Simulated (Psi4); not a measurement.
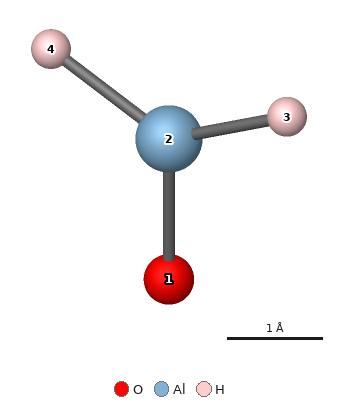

Fig. 1: The input geometry (ball-and-stick view, seen at a tilt; atoms are numbered from 1 in the order of the input). Sticks mark near contacts. Bond lengths as drawn: Al–H 1.58 Å and Al–O 1.73 Å.

Single-point calculation of AlH2O

System: AlH2O, multiplicity 2, SMILES [O][AlH2].
Method: MN15/cc-pV5Z, UKS (Psi4 1.11).

The geometry comes from this level: PBE0-D4/def2-TZVP.

### Output
```
Psi4 1.11 release

   => Loading Basis Set <=

    Name: CC-PV5Z
    Role: ORBITAL
    Keyword: BASIS

         ---------------------------------------------------------
                                   SCF
                              UKS Reference
                        1 Threads,   1525 MiB Core
         ---------------------------------------------------------

  ==> Geometry <==

    Molecular point group: c1
    Full point group: C1

    Geometry (in Bohr), charge = 0, multiplicity = 2:

       Center              X                  Y                   Z               Mass
    ------------   -----------------  -----------------  -----------------  -----------------
         O            0.064219014011    -1.109213371714     1.854683120450    15.994914619570
         AL          -0.032723935989     0.565461918286    -0.945513049550    26.981538530000
         H           -2.226506995989    -0.172854081714    -2.826924379550     1.007825032230
         H            2.083391374011     2.638302508286    -1.294923409550     1.007825032230

  Running in c1 symmetry.

  Rotational constants: A =      4.14450  B =      0.50513  C =      0.45025 [cm^-1]
  Rotational constants: A = 124248.94047  B =  15143.29133  C =  13498.15468 [MHz]
  Nuclear repulsion =   43.785131009118416

  Charge       = 0
  Multiplicity = 2
  Electrons    = 23
  Nalpha       = 12
  Nbeta        = 11

  ==> Algorithm <==

  SCF Algorithm Type is DF.
  DIIS enabled.
  MOM disabled.
  Fractional occupation disabled.
  Guess Type is SAD.
  Energy threshold   = 1.00e-06
  Density threshold  = 1.00e-06
  Integral threshold = 1.00e-12

  ==> Primary Basis <==

  Basis Set: CC-PV5Z
    Blend: CC-PV5Z
    Number of shells: 74
    Number of basis functions: 296
    Number of Cartesian functions: 396
    Spherical Harmonics?: true
    Max angular momentum: 5

  ==> DFT Potential <==

   => LibXC <=

    Version 7.1.2

   => Composite Functional: MN15 <=

   MN15 Hybrid Meta-GGA Exchange-Correlation Functional

    Deriv               =              1
    GGA                 =           TRUE
    Meta                =           TRUE

    Exchange Hybrid     =           TRUE
    MP2 Hybrid          =          FALSE

   => Exchange Functionals <=

    1.0000   XC_HYB_MGGA_X_MN15

   => Exact (HF) Exchange <=

    0.4400               HF

   => Correlation Functionals <=

    1.0000   XC_MGGA_C_MN15

   => LibXC Density Thresholds  <==

    XC_MGGA_C_MN15:  1.00E-15
    XC_HYB_MGGA_X_MN15:  1.00E-15

   => Molecular Quadrature <=

    Radial Scheme          =       TREUTLER
    Pruning Scheme         =           NONE
    Nuclear Scheme         =       TREUTLER

    Blocking Scheme        =         OCTREE
    BS radius alpha        =              1
    Pruning alpha          =              1
    Radial Points          =             99
    Spherical Points       =            590
    Total Points           =         226285
    Total Blocks           =           1699
    Max Points             =            256
    Max Functions          =            290
    Weights Tolerance      =       1.00E-15

   => Loading Basis Set <=

    Name: (CC-PV5Z AUX)
    Role: JKFIT
    Keyword: DF_BASIS_SCF

  ==> Integral Setup <==

  DFHelper Memory: AOs need 0.335 GiB; user supplied 0.335 GiB.
  SCF_SUBTYPE=INCORE selected. In-core MEM_DF algorithm will be used.
  Using in-core AOs.

  ==> MemDFJK: Density-Fitted J/K Matrices <==

    J tasked:                   Yes
    K tasked:                   Yes
    wK tasked:                   No
    Memory [MiB]:               342
    Algorithm:                 Core
    Schwarz Cutoff:           1E-12
    Mask sparsity (%):       4.6978
    Fitting Condition:        1E-10

   => Auxiliary Basis Set <=

  Basis Set: (CC-PV5Z AUX)
    Blend: CC-PV5Z-JKFIT
    Number of shells: 109
    Number of basis functions: 493
    Number of Cartesian functions: 707
    Spherical Harmonics?: true
    Max angular momentum: 6

  Cached 20.0% of DFT collocation blocks in 0.709 [GiB].

  Minimum eigenvalue in the overlap matrix is 8.0420932259E-05.
  Reciprocal condition number of the overlap matrix is 1.2113826141E-05.
    Using symmetric orthogonalization.

  ==> Pre-Iterations <==

  SCF Guess: Superposition of Atomic Densities via on-the-fly atomic UHF (no occupation information).

   -------------------------
    Irrep   Nso     Nmo
   -------------------------
     A        296     296
   -------------------------
    Total     296     296
   -------------------------

  ==> Iterations <==

                           Total Energy        Delta E     RMS |[F,P]|

   @DF-UKS iter SAD:  -317.85361802072634   -3.17854e+02   0.00000e+00
   @DF-UKS iter   1:  -318.19830773889106   -3.44690e-01   3.34986e-03 ADIIS/DIIS
   @DF-UKS iter   2:  -311.08556334075166    7.11274e+00   8.25994e-03 ADIIS/DIIS
   @DF-UKS iter   3:  -318.49703468528514   -7.41147e+00   1.41341e-03 ADIIS/DIIS
   @DF-UKS iter   4:  -318.65460600541996   -1.57571e-01   7.88660e-04 ADIIS/DIIS
   @DF-UKS iter   5:  -318.67293784599394   -1.83318e-02   5.90850e-04 ADIIS/DIIS
   @DF-UKS iter   6:  -318.68586497859229   -1.29271e-02   3.81717e-04 ADIIS/DIIS
   @DF-UKS iter   7:  -318.69387371431094   -8.00874e-03   3.07908e-05 DIIS
   @DF-UKS iter   8:  -318.69391486659299   -4.11523e-05   1.74466e-05 DIIS
   @DF-UKS iter   9:  -318.69392329333493   -8.42674e-06   5.80545e-06 DIIS
   @DF-UKS iter  10:  -318.69392493685302   -1.64352e-06   1.44825e-06 DIIS
   @DF-UKS iter  11:  -318.69392533660920   -3.99756e-07   7.19754e-07 DIIS
  Energy and wave function converged.

  ==> Post-Iterations <==

   Electrons on quadrature grid:
      Nalpha   =   11.9999998881 ; deviation = -1.119e-07
      Nbeta    =   10.9999999440 ; deviation = -5.599e-08
      Ntotal   =   22.9999998321 ; deviation = -1.679e-07

   @Spin Contamination Metric:   4.007335442E-03
   @S^2 Expected:                7.500000000E-01
   @S^2 Observed:                7.540073354E-01
   @S   Expected:                5.000000000E-01
   @S   Observed:                5.000000000E-01

    Orbital Energies [Eh]
    ---------------------

    Alpha Occupied:

       1A    -55.257588     2A    -18.876024     3A     -4.072931
       4A     -2.762575     5A     -2.754369     6A     -2.753143
       7A     -1.000344     8A     -0.477102     9A     -0.452613
      10A     -0.404046    11A     -0.402793    12A     -0.354206

    Alpha Virtual:

      13A     -0.035258    14A      0.025974    15A      0.039501
      16A      0.088676    17A      0.089959    18A      0.125121
      19A      0.133369    20A      0.142502    21A      0.153165
      22A      0.196732    23A      0.213124    24A      0.233286
      25A      0.239351    26A      0.286323    27A      0.315857
      28A      0.366839    29A      0.384229    30A      0.386854
      31A      0.390697    32A      0.400575    33A      0.446814
      34A      0.448700    35A      0.477324    36A      0.484941
      37A      0.495219    38A      0.502880    39A      0.509641
      40A      0.520311    41A      0.525587    42A      0.530752
      43A      0.560155    44A      0.637230    45A      0.646385
      46A      0.694253    47A      0.756804    48A      0.763827
      49A      0.782046    50A      0.868555    51A      0.869696
      52A      0.912812    53A      0.917118    54A      0.987212
      55A      1.032610    56A      1.047979    57A      1.050007
      58A      1.067085    59A      1.093361    60A      1.094139
      61A      1.137782    62A      1.143720    63A      1.158922
      64A      1.192036    65A      1.215956    66A      1.223405
      67A      1.234243    68A      1.240701    69A      1.288953
      70A      1.294031    71A      1.302228    72A      1.313469
      73A      1.317809    74A      1.339641    75A      1.341206
      76A      1.385277    77A      1.417430    78A      1.419339
      79A      1.443058    80A      1.489687    81A      1.647857
      82A      1.659933    83A      1.742894    84A      1.794976
      85A      1.842736    86A      1.906174    87A      1.939004
      88A      1.986099    89A      2.008047    90A      2.013553
      91A      2.062292    92A      2.096894    93A      2.106032
      94A      2.124173    95A      2.179138    96A      2.223323
      97A      2.224168    98A      2.264123    99A      2.304482
     100A      2.314546   101A      2.355163   102A      2.365027
     103A      2.374409   104A      2.398212   105A      2.400609
     106A      2.422065   107A      2.478349   108A      2.485797
     109A      2.494989   110A      2.550978   111A      2.554100
     112A      2.604181   113A      2.651298   114A      2.718420
     115A      2.722934   116A      2.722963   117A      2.733894
     118A      2.767838   119A      2.864567   120A      2.874756
     121A      2.880983   122A      2.898965   123A      2.932106
     124A      2.940152   125A      2.961707   126A      2.966942
     127A      2.978883   128A      2.996620   129A      3.015450
     130A      3.043796   131A      3.117652   132A      3.156041
     133A      3.185859   134A      3.200661   135A      3.242508
     136A      3.246030   137A      3.296111   138A      3.366978
     139A      3.378457   140A      3.430232   141A      3.498427
     142A      3.556220   143A      3.563049   144A      3.577024
     145A      3.661108   146A      3.682650   147A      3.781860
     148A      3.831101   149A      3.851504   150A      3.882039
     151A      4.166458   152A      4.221933   153A      4.224558
     154A      4.302548   155A      4.339506   156A      4.421634
     157A      4.477106   158A      4.530838   159A      4.596277
     160A      4.692072   161A      4.705746   162A      4.706216
     163A      4.767079   164A      4.807276   165A      4.807839
     166A      4.840013   167A      4.933964   168A      4.943438
     169A      5.012314   170A      5.012435   171A      5.085388
     172A      5.214070   173A      5.263891   174A      5.437904
     175A      5.446277   176A      5.500849   177A      5.519341
     178A      5.597958   179A      5.721120   180A      5.741443
     181A      5.779288   182A      5.870900   183A      5.939921
     184A      6.078604   185A      6.083428   186A      6.085876
     187A      6.102761   188A      6.245146   189A      6.266075
     190A      6.397813   191A      6.438031   192A      6.555095
     193A      6.580780   194A      6.845328   195A      6.976166
     196A      7.026132   197A      7.080609   198A      7.272565
     199A      7.459536   200A      7.549382   201A      7.568031
     202A      7.622716   203A      8.015084   204A      8.062939
     205A      8.371364   206A      9.292790   207A     10.277847
     208A     10.349022   209A     10.739221   210A     11.024599
     211A     11.080014   212A     11.082056   213A     11.107376
     214A     11.134932   215A     11.149910   216A     11.362456
     217A     11.378637   218A     11.379244   219A     11.399806
     220A     11.679787   221A     11.681101   222A     11.683294
     223A     11.696605   224A     11.861503   225A     11.862707
     226A     11.864837   227A     11.867438   228A     11.997792
     229A     12.007393   230A     12.072080   231A     12.092291
     232A     12.222744   233A     12.307598   234A     12.337644
     235A     12.508845   236A     12.514558   237A     12.520454
     238A     12.577244   239A     12.603614   240A     12.652935
     241A     12.889468   242A     12.977278   243A     13.100223
     244A     13.114571   245A     13.178375   246A     13.180694
     247A     13.194206   248A     13.211646   249A     13.218990
     250A     13.253207   251A     13.257343   252A     13.294777
     253A     13.295417   254A     13.337742   255A     13.358720
     256A     13.367424   257A     13.373661   258A     13.400675
     259A     13.490689   260A     13.491618   261A     13.518175
     262A     13.571506   263A     13.637593   264A     13.727194
     265A     14.829015   266A     14.840281   267A     15.654913
     268A     16.104146   269A     16.180385   270A     16.255686
     271A     16.377296   272A     16.712613   273A     16.731208
     274A     17.073913   275A     17.078512   276A     17.213460
     277A     17.249636   278A     17.356303   279A     17.378383
     280A     17.445103   281A     17.547780   282A     17.594006
     283A     17.601105   284A     17.633222   285A     17.923514
     286A     17.949308   287A     18.280102   288A     18.314375
     289A     18.357901   290A     20.440505   291A     20.475438
     292A     20.768323   293A     20.855342   294A     21.166183
     295A     31.322499   296A     56.791014

    Beta Occupied:

       1A    -55.257744     2A    -18.861683     3A     -4.073234
       4A     -2.762929     5A     -2.754674     6A     -2.753434
       7A     -0.936716     8A     -0.463787     9A     -0.384676
      10A     -0.373893    11A     -0.361932

    Beta Virtual:

      12A     -0.129975    13A     -0.035984    14A      0.026230
      15A      0.039610    16A      0.090151    17A      0.091736
      18A      0.124503    19A      0.132284    20A      0.154848
      21A      0.159001    22A      0.196342    23A      0.219014
      24A      0.236384    25A      0.240736    26A      0.284878
      27A      0.318253    28A      0.367220    29A      0.389640
      30A      0.389792    31A      0.402261    32A      0.420113
      33A      0.449790    34A      0.459890    35A      0.474625
      36A      0.490087    37A      0.495993    38A      0.502086
      39A      0.511409    40A      0.518619    41A      0.534651
      42A      0.536461    43A      0.558580    44A      0.641736
      45A      0.653041    46A      0.694730    47A      0.758302
      48A      0.765719    49A      0.786974    50A      0.870295
      51A      0.871597    52A      0.925446    53A      0.936650
      54A      0.991395    55A      1.044152    56A      1.047685
      57A      1.054877    58A      1.066422    59A      1.107327
      60A      1.113442    61A      1.138929    62A      1.149482
      63A      1.172133    64A      1.198521    65A      1.213345
      66A      1.224016    67A      1.238077    68A      1.239348
      69A      1.294775    70A      1.299449    71A      1.325581
      72A      1.327272    73A      1.332641    74A      1.336566
      75A      1.344209    76A      1.393700    77A      1.415467
      78A      1.423635    79A      1.438001    80A      1.492251
      81A      1.650027    82A      1.660183    83A      1.748428
      84A      1.803111    85A      1.879903    86A      1.908838
      87A      1.942789    88A      1.995547    89A      2.012780
      90A      2.050015    91A      2.068073    92A      2.095931
      93A      2.107896    94A      2.129170    95A      2.175378
      96A      2.224449    97A      2.232306    98A      2.288474
      99A      2.309130   100A      2.316087   101A      2.359428
     102A      2.372710   103A      2.383853   104A      2.398728
     105A      2.413476   106A      2.418250   107A      2.485362
     108A      2.498007   109A      2.512201   110A      2.546828
     111A      2.567382   112A      2.626868   113A      2.648669
     114A      2.717772   115A      2.720017   116A      2.728437
     117A      2.728593   118A      2.790711   119A      2.846593
     120A      2.861335   121A      2.874262   122A      2.893410
     123A      2.921916   124A      2.942986   125A      2.965133
     126A      2.971307   127A      3.003496   128A      3.024652
     129A      3.032862   130A      3.075149   131A      3.130284
     132A      3.158215   133A      3.192188   134A      3.207634
     135A      3.237581   136A      3.246186   137A      3.291156
     138A      3.369536   139A      3.378969   140A      3.434142
     141A      3.505804   142A      3.546099   143A      3.580896
     144A      3.585970   145A      3.661587   146A      3.677781
     147A      3.783585   148A      3.838422   149A      3.847722
     150A      3.876804   151A      4.186434   152A      4.207822
     153A      4.218630   154A      4.295973   155A      4.332610
     156A      4.424117   157A      4.463869   158A      4.521979
     159A      4.590775   160A      4.694533   161A      4.702798
     162A      4.774245   163A      4.797412   164A      4.817734
     165A      4.848751   166A      4.866082   167A      4.949298
     168A      4.949455   169A      5.019006   170A      5.032800
     171A      5.087196   172A      5.220821   173A      5.275309
     174A      5.452267   175A      5.471803   176A      5.597355
     177A      5.618530   178A      5.624293   179A      5.720782
     180A      5.776701   181A      5.843845   182A      5.866112
     183A      5.958737   184A      6.057334   185A      6.091554
     186A      6.096915   187A      6.098150   188A      6.215733
     189A      6.298400   190A      6.474874   191A      6.480620
     192A      6.664277   193A      6.673352   194A      6.844257
     195A      7.004918   196A      7.016106   197A      7.136568
     198A      7.287490   199A      7.418281   200A      7.628238
     201A      7.666443   202A      7.754948   203A      7.959493
     204A      8.141245   205A      8.348998   206A      9.289546
     207A     10.311733   208A     10.342940   209A     10.762782
     210A     10.946872   211A     11.006271   212A     11.009452
     213A     11.021426   214A     11.050813   215A     11.054705
     216A     11.297013   217A     11.309701   218A     11.312808
     219A     11.328824   220A     11.645527   221A     11.645542
     222A     11.650118   223A     11.662742   224A     11.861657
     225A     11.864116   226A     11.865203   227A     11.866380
     228A     12.010111   229A     12.023457   230A     12.081326
     231A     12.105804   232A     12.236411   233A     12.322938
     234A     12.348274   235A     12.501607   236A     12.513724
     237A     12.522789   238A     12.570730   239A     12.613280
     240A     12.632551   241A     12.899692   242A     12.969516
     243A     13.092002   244A     13.126166   245A     13.204664
     246A     13.257311   247A     13.292435   248A     13.318812
     249A     13.320637   250A     13.323625   251A     13.326418
     252A     13.360523   253A     13.360872   254A     13.376357
     255A     13.382580   256A     13.400451   257A     13.409454
     258A     13.428781   259A     13.471516   260A     13.480957
     261A     13.517873   262A     13.573498   263A     13.623638
     264A     13.716969   265A     14.829290   266A     15.052011
     267A     15.658556   268A     16.105523   269A     16.181406
     270A     16.260940   271A     16.354563   272A     16.672340
     273A     16.708891   274A     17.304612   275A     17.312599
     276A     17.317725   277A     17.342664   278A     17.367311
     279A     17.408411   280A     17.411658   281A     17.643773
     282A     17.647792   283A     17.798879   284A     17.838728
     285A     18.008075   286A     18.016484   287A     18.167384
     288A     18.287210   289A     18.453001   290A     20.680462
     291A     20.695707   292A     20.717336   293A     20.999622
     294A     21.144803   295A     31.319588   296A     56.852107

    Final Occupation by Irrep:
              A
    DOCC [    11 ]
    SOCC [     1 ]
    NA   [    12 ]
    NB   [    11 ]

  @DF-UKS Final Energy:  -318.69392533660920

   => Energetics <=

    Nuclear Repulsion Energy =             43.7851310091184160
    One-Electron Energy =                -529.0423853048780529
    Two-Electron Energy =                 182.4734497068225210
    DFT Exchange-Correlation Energy =     -15.9101207476720656
    Empirical Dispersion Energy =           0.0000000000000000
    VV10 Nonlocal Energy =                  0.0000000000000000
    Total Energy =                       -318.6939253366091975

  UHF NO Occupations:
  HONO-2 :   10  A 1.9996018
  HONO-1 :   11  A 1.9990714
  HONO-0 :   12  A 1.0000000
  LUNO+0 :   13  A 0.0009286
  LUNO+1 :   14  A 0.0003982
  LUNO+2 :   15  A 0.0003506
  LUNO+3 :   16  A 0.0002953

Computation Completed

Properties will be evaluated at   0.000000,   0.000000,   0.000000 [a0]

Properties computed using the SCF density matrix

 Multipole Moments:

 ------------------------------------------------------------------------------------
     Multipole            Electronic (a.u.)      Nuclear  (a.u.)        Total (a.u.)
 ------------------------------------------------------------------------------------

 L = 1.  Multiply by 2.5417464519 to convert [e a0] to [Debye]
 Dipole X            :          0.0354175           -0.0547747           -0.0193572
 Dipole Y            :         -0.6059647            0.9427464            0.3367817
 Dipole Z            :          1.0127411           -1.5760525           -0.5633114
 Magnitude           :                                                    0.6565945

 ------------------------------------------------------------------------------------

	total time  =        203 seconds =       3.38 minutes

    Psi4 run time: 0:03:23.99
```

This output came from the following input.

### Input file (calc.in)
```
memory 1.6 GB

molecule {
  0 2
  O      0.11829686    -1.61817248     2.64826219
  Al     0.02135391     0.05650281    -0.15193398
  H     -2.17242915    -0.68181319    -2.03334531
  H      2.13746922     2.12934340    -0.50134434
  units au
  symmetry c1
}

set {
  basis                cc-pV5Z
  reference            uks
  puream               true
  scf_type             df
  dft_radial_points    99
  dft_spherical_points 590
  maxiter              100
}

energy("mn15")
```

Launch command:
```bash
psi4 -i calc.in -o calc.out -n 1
```

### Summary

| quantity | value |
| --- | --- |
| outcome | converged |
| total energy | −318.693925 hartree |
| basis functions | 296 |
| ⟨S²⟩ | 0.754 |
| dipole moment | 1.67 D |
| hardware | 1 thread of Intel Xeon @ 2.50GHz (Skylake/Cascade Lake), 16 GiB of memory available, shared host |
| wall time | 3.4 min |
| peak memory | 1.6 GiB |
